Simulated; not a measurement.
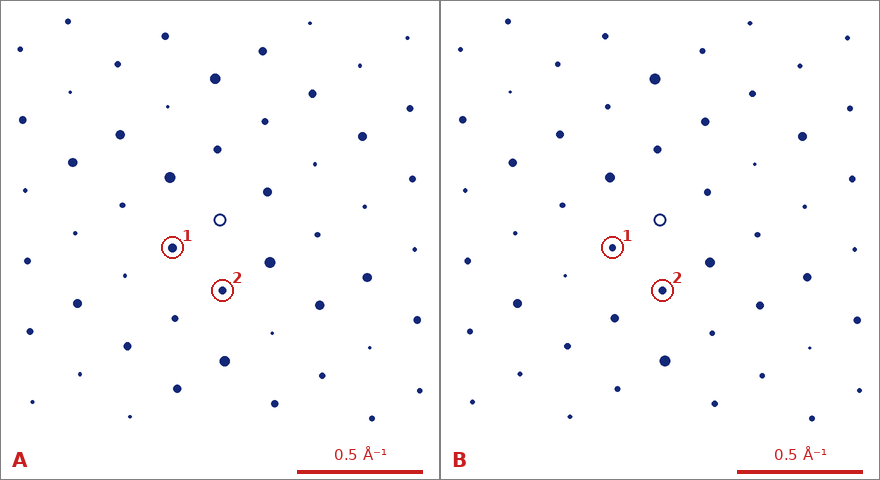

Kinematic electron diffraction patterns (200 kV, B = 0.5 Å², same scale) along [011] of the run's own cell, for the start and the end of one relaxation of TlNi3O8 with DFT, PAW plane waves, pbe+U. k mesh 4×4×3. The start is a generated model structure, and the relaxation ends in the nearest stationary point of its symmetry, not necessarily the ground state. Spot 1 is -1 0 0 and spot 2 is -1 -1 1 in both.

Start structure:

```yaml
crystal:
  lattice:
    - [4.19119, 2.67512, 0.00000]
    - [4.19119, -2.67512, 0.00000]
    - [0.65214, 0.00000, -7.45405]
  atoms:
    - { symbol: Ni, position: [0.62000, 0.62000, 0.71000] }
    - { symbol: Ni, position: [0.38000, 0.38000, 0.29000] }
    - { symbol: O, position: [0.22000, 0.22000, 0.46000] }
    - { symbol: O, position: [0.78000, 0.78000, 0.54000] }
    - { symbol: Ni, position: [0.00000, 0.00000, 0.50000] }
    - { symbol: Tl, position: [0.00000, 0.00000, 0.00000] }
    - { symbol: O, position: [0.27000, 0.77000, 0.68000] }
    - { symbol: O, position: [0.23000, 0.73000, 0.32000] }
    - { symbol: O, position: [0.73000, 0.23000, 0.32000] }
    - { symbol: O, position: [0.77000, 0.27000, 0.68000] }
    - { symbol: O, position: [0.69000, 0.69000, 0.90000] }
    - { symbol: O, position: [0.31000, 0.31000, 0.10000] }
```

**Which pattern belongs to the start structure, and which to the relaxed one?**

B is the start: its cell gives d(1) = 4.505 Å, d(2) = 3.514 Å and an angle of 61.6°. The spot positions hardly differ, so the intensities decide: those computed from the start structure match B, and A is the relaxed structure.

**Name reflections whose intensity changes strongly on relaxation.**

3 2 -2 goes from 7.6 to 38 % of the strongest spot; 1 3 -3 goes from 3.7 to 14 % of the strongest spot; 3 1 -1 goes from 13 to 32 % of the strongest spot.

**What did the relaxation do to the structure and the energy?**

The cell was held fixed; with the mean shift removed, the atoms moved by up to 0.39 Å relative to the cell; the space group stayed C2/m (No. 12); the free energy fell by 110 meV an atom.

Cost: the run behind this (12 atoms in its input) took 4.6 min of wall time on 2 threads of Arm Neoverse V1, with a peak memory of 0.75 GiB. Launch command: `dft run input.yaml --threads 2 --pin off --max-ram 4096MiB --backend cpu --events-out ev --progress --plain --runs-dir out`. The host was shared, so the time is rough. The program was a development build.
